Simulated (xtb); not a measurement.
## Energy and gradient calculation of ZnCl$_{2}$

System: ZnCl$_{2}$, SMILES [Cl][Zn][Cl].
Method: GFN1-xTB (xtb 6.7.1).

The geometry comes from this level: GFN2-xTB.

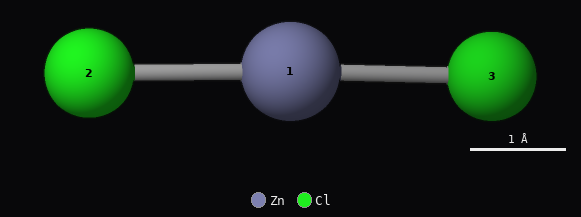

**Figure 1.** The structure (ball-and-stick view, seen at a tilt; atoms are numbered from 1 in the order of the input). Sticks mark near contacts.

The input (start.xyz)
```
3
start
Zn    -0.02020    -0.01164     0.00010
Cl    -0.00736    -0.01579     2.14460
Cl     0.02756     0.02743    -2.14470
```

File xcontrol
```
$chrg 0
$spin 0
$end
```

Machine: 1 thread of Arm Neoverse V1, 24 GiB of memory available, shared host.

Launched with:
```bash
xtb --input xcontrol --json --grad --gfn1 -- start.xyz > run.log
```

Output
```
* xtb version 6.7.1
   ID    Z sym.   atoms
    1   30 Zn     1
    2   17 Cl     2, 3

           -------------------------------------------------
          |                Calculation Setup                |
           -------------------------------------------------

          program call               : xtb --input xcontrol --json --grad --gfn1 -- start.xyz
          coordinate file            : start.xyz
          omp threads                :                     1

########################################################################
[WARNING] Please study the warnings concerning your input carefully
-1- prog_main_parseArguments: The use of '--gfn1' is discouraged, please use '--gfn 1' next time
########################################################################

           -------------------------------------------------
          |                 G F N 1 - x T B                 |
           -------------------------------------------------

      * Hamiltonian:
        H0-scaling (s, p, d)           1.850000    2.250000    2.000000
        zeta-weighting                 0.000000
      * Dispersion:
        s8                             2.400000
        a1                             0.630000
        a2                             5.000000
        s9                             0.000000
      * Repulsion:
        kExp                           1.500000
        rExp                           1.000000
      * Coulomb:
        alpha                          2.000000
        third order                    atomic
        anisotropic                    false
      * Halogen bond correction:
        rad-scale                      1.300000
        damping                        0.440000

          ...................................................
          :                      SETUP                      :
          :.................................................:
          :  # basis functions                  24          :
          :  # atomic orbitals                  22          :
          :  # shells                            8          :
          :  # electrons                        16          :
          :  # halogen bonds                     0          :
          :  max. iterations                   250          :
          :  Hamiltonian                  GFN1-xTB          :
          :  restarted?                      false          :
          :  GBSA solvation                  false          :
          :  PC potential                    false          :
          :  electronic temp.          300.0000000     K    :
          :  accuracy                    1.0000000          :
          :  -> integral cutoff          0.2500000E+02      :
          :  -> integral neglect         0.1000000E-07      :
          :  -> SCF convergence          0.1000000E-05 Eh   :
          :  -> wf. convergence          0.2000000E-04 e    :
          :  Broyden damping             0.4000000          :
          :  net charge                          0          :
          :  unpaired electrons                  0          :
          ...................................................

 iter      E             dE          RMSdq      gap      omega  full diag
   1     -9.3848111 -0.938481E+01  0.554E+00    4.73       0.0  T
   2     -9.3848677 -0.566731E-04  0.333E+00    4.75       1.0  T
   3     -9.3848772 -0.948831E-05  0.429E-02    4.73       1.3  T
   4     -9.3848776 -0.359682E-06  0.109E-02    4.74       5.3  T
   5     -9.3848776 -0.125899E-08  0.102E-03    4.74      56.7  T
   6     -9.3848776 -0.385523E-10  0.488E-05    4.74    1182.2  T
   7     -9.3848776 -0.269473E-11  0.525E-08    4.74  100000.0  T

   *** convergence criteria satisfied after 7 iterations ***

         #    Occupation            Energy/Eh            Energy/eV
      -------------------------------------------------------------
         1        2.0000           -0.9062084             -24.6592
         2        2.0000           -0.8952270             -24.3604
         3        2.0000           -0.5312588             -14.4563
         4        2.0000           -0.4858446             -13.2205
         5        2.0000           -0.4858393             -13.2204
         6        2.0000           -0.4750389             -12.9265
         7        2.0000           -0.4711295             -12.8201
         8        2.0000           -0.4711280             -12.8200 (HOMO)
         9                         -0.2970610              -8.0834 (LUMO)
        10                         -0.1667315              -4.5370
        11                         -0.1665801              -4.5329
        12                         -0.0344126              -0.9364
        13                         -0.0344126              -0.9364
       ...                                ...                  ...
        22                          0.2915520               7.9335
      -------------------------------------------------------------
                  HL-Gap            0.1740671 Eh            4.7366 eV
             Fermi-level           -0.3840945 Eh          -10.4517 eV

 SCC (total)                   0 d,  0 h,  0 min,  0.003 sec
 SCC setup                      ...        0 min,  0.000 sec (  2.118%)
 Dispersion                     ...        0 min,  0.000 sec (  0.984%)
 classical contributions        ...        0 min,  0.000 sec (  0.183%)
 integral evaluation            ...        0 min,  0.001 sec ( 26.373%)
 iterations                     ...        0 min,  0.001 sec ( 39.485%)
 molecular gradient             ...        0 min,  0.001 sec ( 26.352%)
 printout                       ...        0 min,  0.000 sec (  3.982%)

         :::::::::::::::::::::::::::::::::::::::::::::::::::::
         ::                     SUMMARY                     ::
         :::::::::::::::::::::::::::::::::::::::::::::::::::::
         :: total energy              -9.377398744177 Eh    ::
         :: gradient norm              0.022889844711 Eh/a0 ::
         :: HOMO-LUMO gap              4.736606292334 eV    ::
         ::.................................................::
         :: SCC energy                -9.384877573241 Eh    ::
         :: -> electrostatic           0.012763473247 Eh    ::
         :: repulsion energy           0.008377434513 Eh    ::
         :: dispersion energy         -0.000898605450 Eh    ::
         :: halogen bond corr.         0.000000000000 Eh    ::
         :: add. restraining           0.000000000000 Eh    ::
         :: total charge               0.000000000000 e     ::
         :::::::::::::::::::::::::::::::::::::::::::::::::::::

           -------------------------------------------------
          |                Property Printout                |
           -------------------------------------------------

    * Orbital Energies and Occupations

         #    Occupation            Energy/Eh            Energy/eV
      -------------------------------------------------------------
         1        2.0000           -0.9062084             -24.6592
         2        2.0000           -0.8952270             -24.3604
         3        2.0000           -0.5312588             -14.4563
         4        2.0000           -0.4858446             -13.2205
         5        2.0000           -0.4858393             -13.2204
         6        2.0000           -0.4750389             -12.9265
         7        2.0000           -0.4711295             -12.8201
         8        2.0000           -0.4711280             -12.8200 (HOMO)
         9                         -0.2970610              -8.0834 (LUMO)
        10                         -0.1667315              -4.5370
        11                         -0.1665801              -4.5329
        12                         -0.0344126              -0.9364
        13                         -0.0344126              -0.9364
        14                         -0.0342758              -0.9327
        15                         -0.0342758              -0.9327
        16                         -0.0342231              -0.9313
        17                         -0.0342205              -0.9312
        18                         -0.0339923              -0.9250
        19                         -0.0160811              -0.4376
       ...                                ...                  ...
        22                          0.2915520               7.9335
      -------------------------------------------------------------
                  HL-Gap            0.1740671 Eh            4.7366 eV
             Fermi-level           -0.3840945 Eh          -10.4517 eV

  Mulliken/CM5 charges         n(s)   n(p)   n(d)
     1      0.53406  0.63577   0.851  0.615  0.000
     2     -0.26679 -0.31772   1.920  5.350 -0.003
     3     -0.26727 -0.31806   1.920  5.350 -0.003

Wiberg/Mayer (AO) data.
largest (>0.10) Wiberg bond orders for each atom

 ---------------------------------------------------------------------------
     #   Z sym  total        # sym  WBO       # sym  WBO       # sym  WBO
 ---------------------------------------------------------------------------
     1  30      2.082 --     2      1.041     3      1.040
     2  17      1.214 --     1      1.041     3      0.173
     3  17      1.214 --     1      1.040     2      0.173
 ---------------------------------------------------------------------------

Topologies differ in total number of bonds
Writing topology from bond orders to xtbtopo.mol

 dipole moment from electron density (au)
     X       Y       Z
  -0.0450  -0.0260   0.0021  total (Debye):    0.132

           -------------------------------------------------
          | TOTAL ENERGY               -9.377398744177 Eh   |
          | GRADIENT NORM               0.022889844711 Eh/α |
          | HOMO-LUMO GAP               4.736606292334 eV   |
           -------------------------------------------------

------------------------------------------------------------------------
------------------------------------------------------------------------
 total:
 *  cpu-time:     0 d,  0 h,  0 min,  0.008 sec
 * ratio c/w:     1.000 speedup
 SCF:
 *  cpu-time:     0 d,  0 h,  0 min,  0.003 sec
 * ratio c/w:     0.999 speedup
```

Standard error
```
normal termination of xtb
```

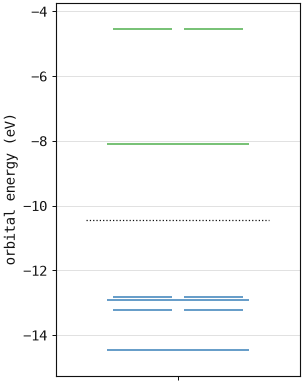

**Figure 2.** Orbital energies near the frontier; the dotted line parts filled from empty levels, and levels within 0.02 eV of each other stand side by side. Highest filled −12.82 eV, lowest empty −8.08 eV, 4.74 eV apart.

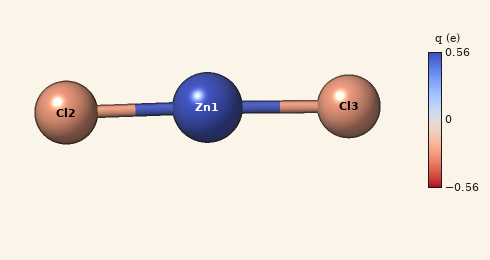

**Figure 3.** Mulliken charges, as the colour of each atom (ball-and-stick view, seen at a tilt; atoms are numbered from 1 in the order of the input). By element: Zn +0.53 and Cl −0.27 e.

Key numbers

| quantity | value |
| --- | --- |
| outcome | converged |
| electrons treated | 16 |
| total energy | −9.377399 hartree |
| dispersion energy | −0.000899 hartree |
| basis functions | 24 |
| largest force | 0.836 eV/Å |
| HOMO | −12.82 eV |
| LUMO | −8.08 eV |
| dipole moment | 0.13 D |
| peak memory | 0.073 GiB |
